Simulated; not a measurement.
# C2H5O: rigid torsion scan, by script

Wanted for C2H5O: a rigid torsion scan.

Program: the Python package of the program. Level of theory: r2SCAN0/6-31G*. These are calculated values, not measurements.

## Step 1: Starting point

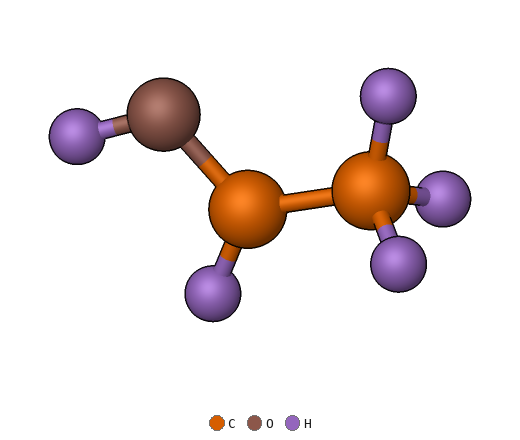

The structure that the script starts from, seen from a chosen angle (carbon orange, oxygen brown, hydrogen purple).

The script holds or builds the structure itself.

## Step 2: Script

Input file torsion.py:

```python
"""Rigid torsion scan of C2H5O."""

import dft as az
from ase import Atoms


def main() -> None:
    atoms = Atoms(["C", "C", "O", "H", "H", "H", "H", "H"], positions=[
        (-0.4372, 0.7417, -0.2952),
        (0.1874, -0.5134, -0.0901),
        (0.7298, -0.7546, 1.1117),
        (-1.4634, 0.6344, -0.562),
        (-0.0104, 1.3157, -1.152),
        (-0.4386, 1.434, 0.5837),
        (0.3045, -1.298, -0.8148),
        (1.2201, -1.617, 1.1627),
    ])

    # start the scan from a relaxed geometry
    first = (
        az.Crystal.molecule_from_ase(atoms).calculation()
        .basis(gaussian="6-31G*")
        .functional("r2scan0")
        .spin("collinear", total=1)
        .relax(force_tolerance=0.02, max_steps=80)
    )
    atoms.positions = first.run(threads=1, pin="off").report["positions_ang"]

    start = atoms.get_dihedral(0, 1, 2, 7)
    energies = {}
    for turn in range(0, 360, 30):
        turned = atoms.copy()
        turned.set_dihedral(0, 1, 2, 7, start + turn, indices=[2, 7])
        calculation = (
            az.Crystal.molecule_from_ase(turned).calculation()
            .basis(gaussian="6-31G*")
            .functional("r2scan0")
            .spin("collinear", total=1)
        )
        energies[round((start + turn) % 360)] = calculation.run(threads=1, pin="off").report["free_energy_ev"]
    floor = min(energies.values())
    print("dihedral C0-C1-O2-H7 (deg)   E - E(min) (kcal/mol)")
    for angle, e in sorted(energies.items()):
        print(f"{angle:8d} {23.060548 * (e - floor):14.3f}  " + "#" * int(30 * (e - floor) / max(max(energies.values()) - floor, 1e-9)))


if __name__ == "__main__":
    main()
```

## Step 3: What the engine is handed

The engine receives this input (first run):

```yaml
crystal:
  periodic: [false, false, false]
  atoms:
    - { symbol: C, position_ang: [-0.4372, 0.7417, -0.2952] }
    - { symbol: C, position_ang: [0.1874, -0.5134, -0.0901] }
    - { symbol: O, position_ang: [0.7298, -0.7546, 1.1117] }
    - { symbol: H, position_ang: [-1.4634, 0.6344, -0.562] }
    - { symbol: H, position_ang: [-0.0104, 1.3157, -1.152] }
    - { symbol: H, position_ang: [-0.4386, 1.434, 0.5837] }
    - { symbol: H, position_ang: [0.3045, -1.298, -0.8148] }
    - { symbol: H, position_ang: [1.2201, -1.617, 1.1627] }
basis:
  gaussian:
    orbitals: "6-31G*"
hamiltonian:
  xc: r2scan0
magnetization:
  spin_polarized: true
  initial_magnetization: 1.0
relax:
  f_tol: 0.02
  max_steps: 80
```

## Step 4: Running it

The run is started by

```sh
python torsion.py
```

The program printed:

```text
dihedral C0-C1-O2-H7 (deg)   E - E(min) (kcal/mol)
       2          1.900  ###########
      32          1.322  #######
      62          2.304  #############
      92          3.919  #######################
     122          3.471  ####################
     152          1.179  #######
     182          0.000
     212          1.028  ######
     242          3.178  ###################
     272          4.972  ##############################
     302          4.880  #############################
     332          3.264  ###################
```

Wall time 94 s (1 thread of Arm Neoverse V1, shared host); peak memory 0.24 GiB.

## Step 5: Path of the relaxation of run 0

The steps of the relaxation:

| step | E - E(step 1) (eV) | largest force component (eV/Å) |
| --- | --- | --- |
| 1 | 0.0000 | 2.8702 |
| 2 | -0.1856 | 1.2031 |
| 3 | -0.2143 | 0.1483 |
| 4 | -0.2160 | 0.2142 |
| 5 | -0.2321 | 0.4002 |
| 6 | -0.2263 | 0.5407 |
| 7 | -0.2480 | 0.2402 |
| 8 | -0.2679 | 0.1958 |
| 9 | -0.2802 | 0.4997 |
| 10 | -0.2961 | 0.1792 |
| 11 | -0.2949 | 0.1735 |
| 12 | -0.2979 | 0.0267 |
| 13 | -0.2980 | 0.0061 |

Step 1 is the start. Steps 6, 11 were tried and not accepted.

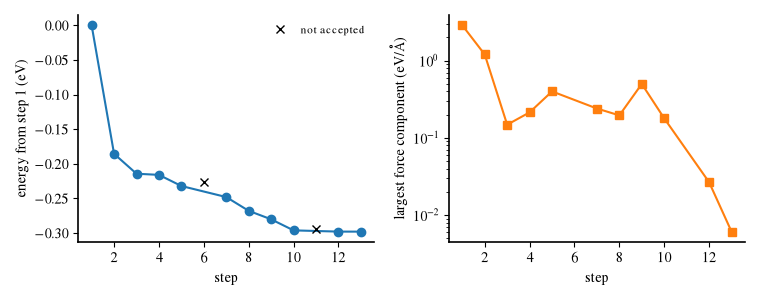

Energy and largest force along the relaxation.

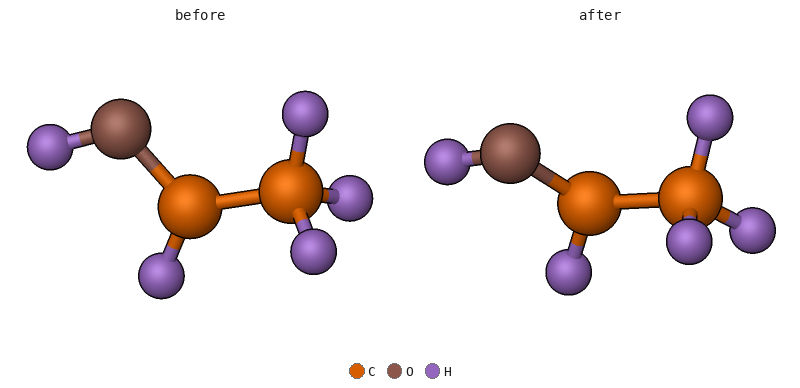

Before and after, at one scale.

Before: Bond lengths: C1–C2 1.417 Å, C2–O3 1.340 Å, C1–H4 1.066 Å, C1–H5 1.116 Å, C1–H6 1.119 Å, C2–H7 1.074 Å, O3–H8 0.993 Å. Angles: C1–C2–O3 117.9°, C1–C2–H7 126.7°, O3–C2–H7 115.4°, C2–C1–H4 111.8°, C2–C1–H5 113.5°, C2–C1–H6 115.8°, H4–C1–H5 103.2°, H4–C1–H6 104.9°, H5–C1–H6 106.6°, C2–O3–H8 113.7°.

After: Bond lengths: C1–C2 1.479 Å, C2–O3 1.368 Å, C1–H4 1.090 Å, C1–H5 1.099 Å, C1–H6 1.092 Å, C2–H7 1.087 Å, O3–H8 0.960 Å. Angles: C1–C2–O3 113.8°, C1–C2–H7 120.4°, O3–C2–H7 116.5°, C2–C1–H4 110.5°, C2–C1–H5 112.3°, C2–C1–H6 110.4°, H4–C1–H5 107.9°, H4–C1–H6 108.4°, H5–C1–H6 107.1°, C2–O3–H8 108.8°.

Run 0 is this relaxation; the runs after it count from 1.

## Step 6: The engine's runs

From the records of these 12 runs:

```csv
run,turn (°),energy from run 1 (eV),<S²>,SCF cycles,CPU time (s)
1,0,0.0000,0.76,17,3.4
2,30,0.0446,0.76,17,3.4
3,60,0.1378,0.76,17,3.4
4,90,0.2156,0.76,17,3.4
5,120,0.2116,0.76,17,3.4
6,150,0.1416,0.76,17,3.4
7,180,0.0824,0.76,17,3.4
8,210,0.0573,0.76,16,3.4
9,240,0.0999,0.76,16,3.4
10,270,0.1700,0.76,16,3.4
11,300,0.1505,0.76,17,3.4
12,330,0.0511,0.76,17,3.4
```

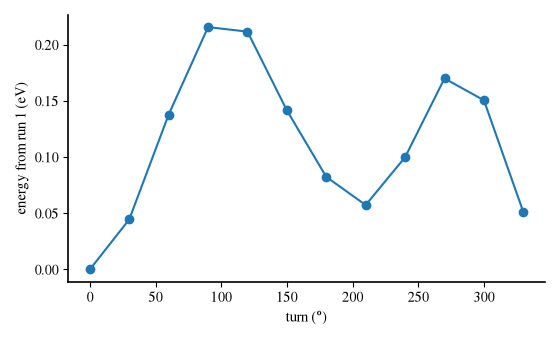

Energy against turn; lines join the points.

## Step 7: Results

| quantity | value |
| --- | --- |
| runs compared | 12 |
| range of energy | 0.216 eV |
| lowest point, turn (°) | 0 |

In words: The lowest point lies at a turn of 0°, the highest 0.216 eV (20.8 kJ/mol) above it at 90°. The grid can miss the true lowest and highest points, and the rest of the molecule is held rigid. Run 0: After 10 moves the largest shift is 0.405 Å, of atom 3 (O). The scan is rigid and the energies are electronic, in a modest basis. With rigid groups the curve can differ much from the relaxed path, the start wasn't checked as a minimum of this torsion, and equivalent turns needn't return to the same energy. The species is open-shell (spin multiplicity 2).
